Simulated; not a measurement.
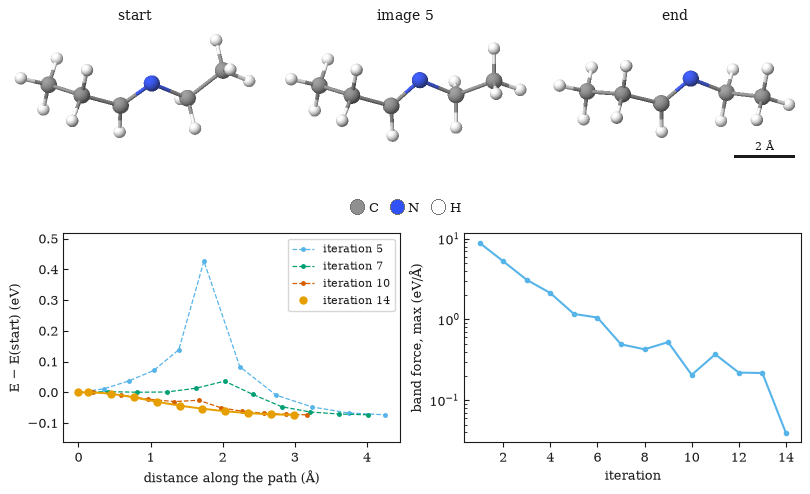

NEB run on C5H11N. Images are numbered from 0 (start) to 10 (end). The plot follows the band through its iterations. Style: ball-and-stick. Shown at a tilt.

Computed with RKS PBE0-D4/STO-3G. Set-up: 9 movable images; climbing image; force threshold 0.05 eV/Å; iteration limit 49; starting path through a guess of the saddle point.

### How did the profile develop, and is the result final?

The run is converged, with reservations. The band converged in 14 iterations. The largest component of the band force went from 8.9 to 0.039 eV/Å. The first iteration put the highest image at 6.994 eV. No barrier shows: the energy is highest at the start, and the end lies 0.073 eV below the start.

Limits of the set-up: STO-3G is a minimal basis, so the numbers are rough.

The run took 7.5 min on 1 thread of Arm Neoverse V1 (shared host), peak memory 0.12 GiB.
